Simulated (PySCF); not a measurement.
```xyz
5
charge 0, multiplicity 1
B     0.5407   -0.8079    1.0788
Si   -0.2058    0.3428   -0.5482
H     0.3686   -0.1576   -1.8304
H    -1.6921    0.2343   -0.6070
H     0.1701    1.7758   -0.3736
```

What structure does this define?

Formula BH₃Si. This geometry has C3v symmetry. Coordination: 1 Si tetrahedral.

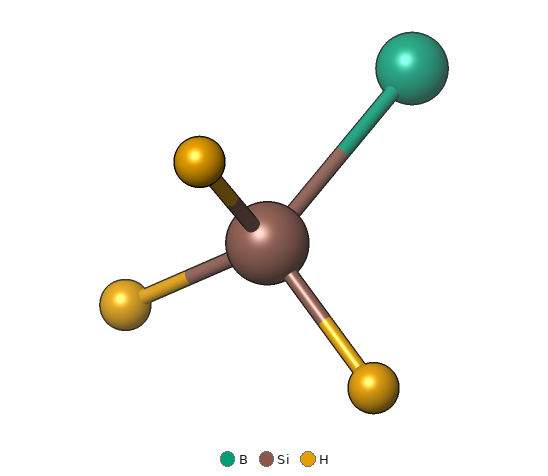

Figure made from data computed with PySCF.

Cost: the PBE0-D4/def2-TZVPP run behind this (5 atoms in its input) took 2.9 s of wall time on 2 threads of Intel Xeon 6975P-C. The host was shared with other jobs, which can slow a run.
